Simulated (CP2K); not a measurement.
# The C K edge of 2-formylthiophene in the gas phase

2-formylthiophene (C₅H₄OS) as a free molecule: its C 1s excitations, computed by linear-response time-dependent DFT in CP2K (PBE with 45 % exact exchange, aug-cc-pVDZ basis) at a relaxed geometry; the core level is corrected by the GW2X method. Each line is drawn as a Gaussian of 0.5 eV full width. Dashed lines mark the ionisation thresholds.

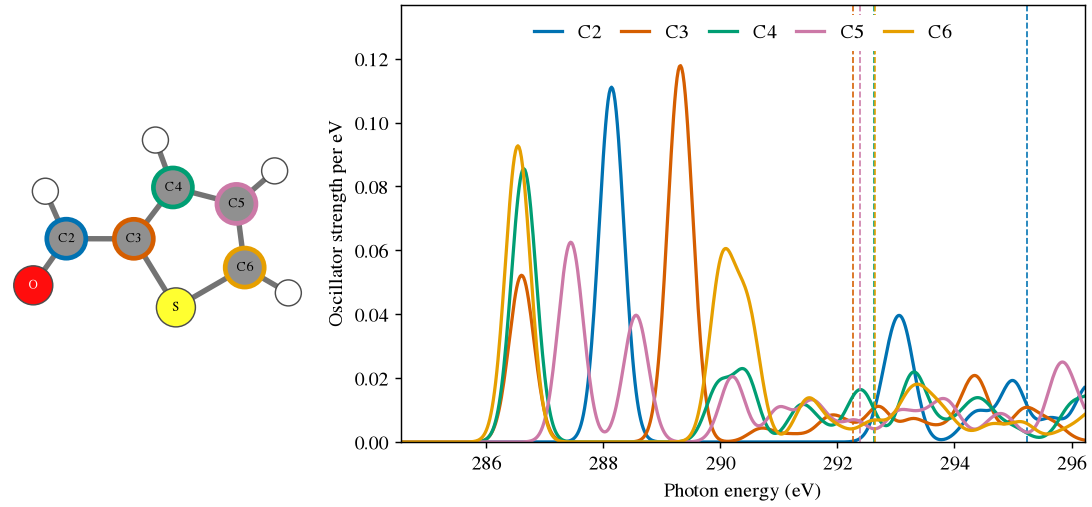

The first maxima lie at 286.5 eV for C6 (bonded to C, S and H), 286.6 eV for C3 (bonded to two C and S), 286.6 eV for C4 (bonded to two C and H), 287.4 eV for C5 (bonded to two C and H) and 288.1 eV for C2 (bonded to C, O and H). The level of C2 is the deepest: its ionisation energy, 295.2 eV, exceeds that of C3 by 3.0 eV. C 1s lines computed in this way lie anywhere from about right to 2.5 eV too high, depending on the molecule; vibrations are left out. Above the threshold the continuum is cut into single lines by the finite basis, so their positions mean little.

The run (CP2K, core-level spectrum, PBEh(45%), all-electron, C5H4OS, 11 atoms, basis aug-cc-pVDZ) took 54 s on 2 threads of Arm Neoverse V1, shared host.
